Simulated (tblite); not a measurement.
# C2H2I (charge +1): frequency calculation

The run: frequency calculation of C2H2I, charge +1, multiplicity 3. Method and program: GFN2-xTB harmonic vibrations, gas phase (tblite 0.8.0).

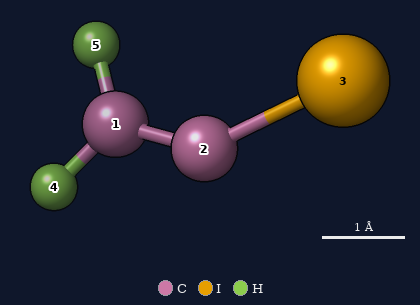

*The structure as given in the input (ball-and-stick view, seen at a tilt; atoms are numbered from 1 in the order of the input).*

Results in brief:

| quantity | value |
| --- | --- |
| outcome | converged |
| total energy | −229.6783 eV |
| zero-point energy | 16.5110 kcal/mol |
| hardware | 1 CPU thread, shared host |
| peak memory | 0.32 GiB |

The input:
```
{"job": {"kind": "ir", "xc": "GFN2-xTB", "basis": "xTB"}, "charge": 1, "multiplicity": 3}
C     -0.361961     0.605362    -0.014843
C      0.422609    -0.455900     0.104352
I      2.362760    -0.976952     0.046823
H     -1.442945     0.486264     0.084406
H     -0.032916     1.632086    -0.210780
```

The first line tells a small driver script what to run in tblite; the rest is the geometry in Å.

Launched with:
```bash
OMP_NUM_THREADS=1 python <driver script> task.json out
```

Log:
```
mode    cm-1     km/mol
  1     268.8      6.50
  2     368.4      0.50
  3     583.2      7.89
  4     882.2     21.38
  5     883.3     55.65
  6    1241.6     99.89
  7    1514.0      5.39
  8    2864.6     93.35
  9    2943.1    168.35
ZPE 69.080  H(298)-E 81.899  G(298)-E -5.288 kJ/mol  S 292.42 J/(mol K)
```

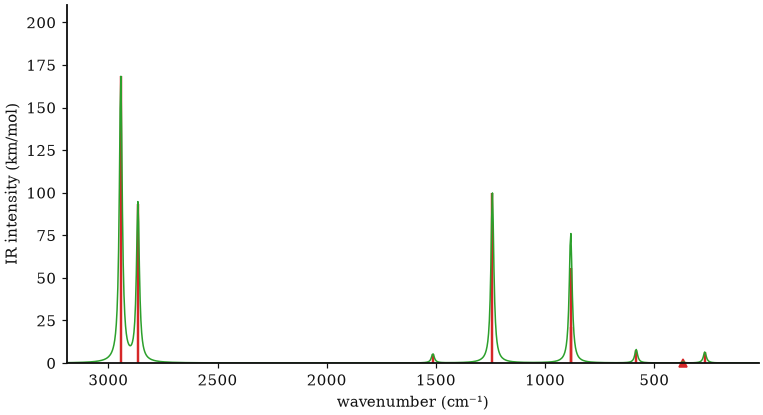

*Harmonic infrared spectrum, unscaled: sticks (degenerate modes added up, dark ones marked on the axis) with a Lorentzian envelope of 16 cm⁻¹ full width, scaled to the tallest stick.*

9 modes from 269 to 2943 cm⁻¹, none imaginary. The strongest line is at 2943 cm⁻¹ (168 km/mol). All modes, in cm⁻¹ (km/mol): 269 (6.5), 368 (0.5), 583 (7.9), 882 (21), 883 (56), 1242 (100), 1514 (5.4), 2865 (93), 2943 (168).

Timing: the GFN2-xTB harmonic vibrations run behind this (5 atoms in its input) needed 0.1 s (wall time) on one thread of Arm Neoverse V1. The machine was shared with other jobs, which can slow a run.
